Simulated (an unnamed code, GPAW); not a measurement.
# Atomic orbitals against plane waves on 10 relaxed junctions

How near do orbital bases of three sizes come to a plane-wave transmission?

**Method.** GPAW 26.7.0 in a basis of numerical atomic orbitals with PAW setups; lead and junction are solved self-consistently in repeated cells 9 Å or more across, their Hamiltonian and overlap matrices go into Green's functions with semi-infinite leads (ASE), and T is the Landauer transmission at zero bias, at the junction cell's Fermi level, for one spin or as the mean of both where a run is spin-polarised. The reference is the unnamed code (plane waves, PAW datasets, transmission by matching layers) on the same cell, meshes and smearing; PBE throughout. sz: one function a shell; szp: with polarisation; dzp: two functions a shell with polarisation. All levels use the geometry relaxed with plane waves.

Results:

```
                                                        junction  T, plane waves      dzp      szp       sz
                   Sn chain with CO on top of one atom (rebuilt)            2.03     2.02     2.03     2.04
            Sn chain with a Ti atom on top of one atom (rebuilt)            1.09     1.09     1.11     1.15
             Al chain with a Si atom bridging one bond (rebuilt)           0.975     0.97    0.919     0.94
                   In chain with CO on top of one atom (rebuilt)           0.968    0.976    0.955     0.97
             Ti chain with an O atom bridging one bond (rebuilt)           0.709    0.509    0.528    0.516
            Na chain with a Cu atom on top of one atom (rebuilt)           0.612     0.63    0.648    0.619
              Na chain with a C atom bridging one bond (rebuilt)            0.37    0.367    0.358    0.355
                      BN in line between two Cu chains (rebuilt)           0.139    0.169    0.182    0.179
              ethane-1,2-dithiol between two Cu chains (rebuilt)         0.00344  0.00526   0.0142  9.8e−04
heptane-1,7-dithiol between two Au chains (rebuilt) (short lead)         3.4e−04  2.6e−04  9.0e−05  6.8e−05
```

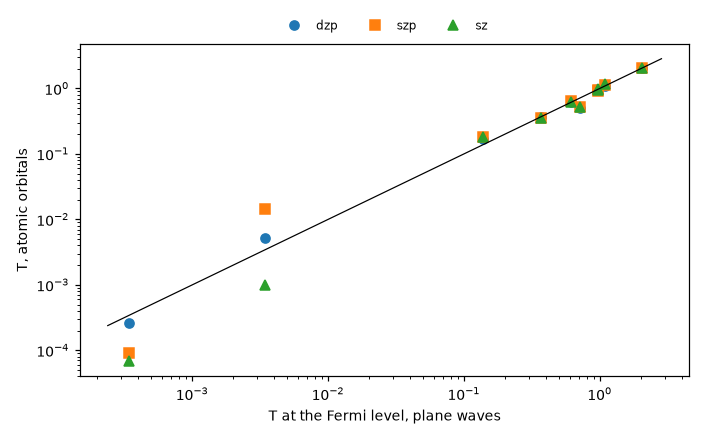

Orbital bases against plane waves; the line marks equality.

**Answer.** Within 10 % of the plane-wave T lie 6 of 10 junctions in dzp, 6 of 10 junctions in szp and 6 of 10 junctions in sz. The median miss is 1.9 % (dzp), 5.8 % (szp) and 4.8 % (sz). The dzp basis is farthest off for ethane-1,2-dithiol between two Cu chains (rebuilt) (0.00526 against 0.00344). The median miss doesn't fall at each step of the basis: errors of level position can cancel at one energy. For the 2 junctions with T under 0.1 dzp misses by a median 38 %, for the others by 1 %.

**Limits.** The two programs also differ in their PAW data, so part of each miss isn't the basis. T at one energy is a hard test where a resonance or band edge lies near. Spin-orbit coupling is left out, which matters for the heavier atoms here. Junctions whose dzp lead is shut at the Fermi level or whose end layer misses the lead by over 0.25 eV were left out, as were those with T under 1e-4 or a step of over 50 meV between the plane-wave lead's periods. Short lead: that step is over 25 meV, more than the program accepts, so the reference itself is in doubt. Rebuilt: atoms moved over 0.6 Å on relaxing, so the name is that of the start and the chain may have broken.

Measured cost of this study's runs, whether or not they are used above, on shared hosts:

| program | run | level | formula | atoms | k-mesh | cutoff | hardware | runs | wall time |
| --- | --- | --- | --- | --- | --- | --- | --- | --- | --- |
| unnamed code | SCF and transmission | PBE | Sn13CO; In13CO | 15 | 1×1×2 | 420 eV | 4 threads of Arm Neoverse V1 | 2 | 88 to 96 s each |
| unnamed code | SCF and transmission | PBE | TiSn13; Na14C | 14 to 15 | 1×1×2 | 420 eV | 4 threads of Arm Neoverse V2 | 2 | 89 s to 1.8 min each |
| unnamed code | SCF and transmission | PBE | Al14Si; Ti16O | 15 to 17 | 1×1×2 to 1×1×3 | 420 eV | 4 threads of Intel Xeon 6975P-C (Granite Rapids) | 2 | 24 s to 7.9 min each |
| unnamed code | SCF and transmission | PBE | Na15Cu | 16 | 1×1×2 | 420 eV | 4 threads of Intel Xeon Platinum 8488C (Sapphire Rapids) | 1 | 2.4 min |
| unnamed code | SCF and transmission | PBE | Cu12BN; Cu6H2CS | 14 to 20 | 1×1×3 | 420 eV | 4 threads of AMD EPYC 7R43 (Zen 3) | 2 | 2.2 to 3.5 min each |
| unnamed code | SCF and transmission | PBE | H14Au12C7S2 | 35 | 1×1×2 | 420 eV | 4 threads of Arm Neoverse N1 | 1 | 7.3 h |

[Logs are printed without paths, hosts, clocks, repeated set-up lines and the standing remarks that a program may print on its own settings, such as how far it seeks lower states.]
